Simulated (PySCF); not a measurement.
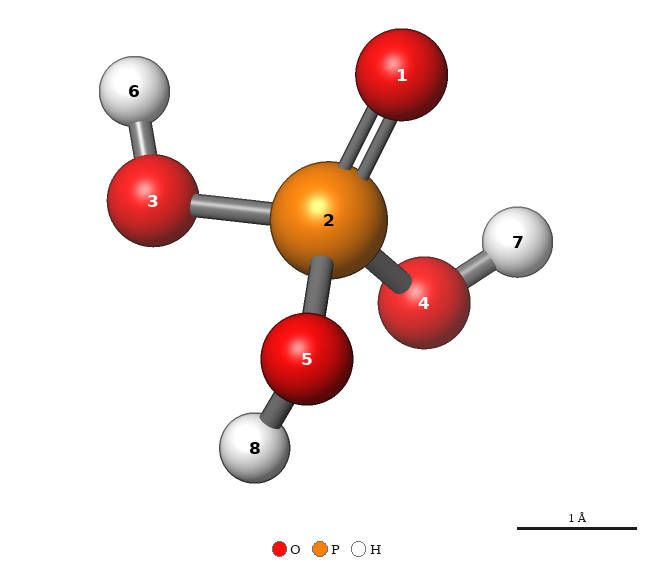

The view is orthographic, and the bar gives the scale. The computed structure is the end point of a GFN2-xTB optimisation. No frequency run is at hand to confirm it as a minimum.

Reconstruct the coordinates (Å) as seen: x to the right, y up, z towards the viewer, origin at the mean of the atomic positions.

```xyz
8
H3O4P
O    0.73   1.41   0.72
P    0.11   0.19   0.22
O   -1.36   0.35  -0.37
O    0.92  -0.51  -0.98
O   -0.07  -0.98   1.27
H   -1.52   1.27  -0.57
H    1.70   0.00  -1.16
H   -0.51  -1.73   0.87
```

Run time: the TDDFT CAM-B3LYP/def2-SVPD run behind this (8 atoms in its input) took 12 s on one thread (processor not recorded).
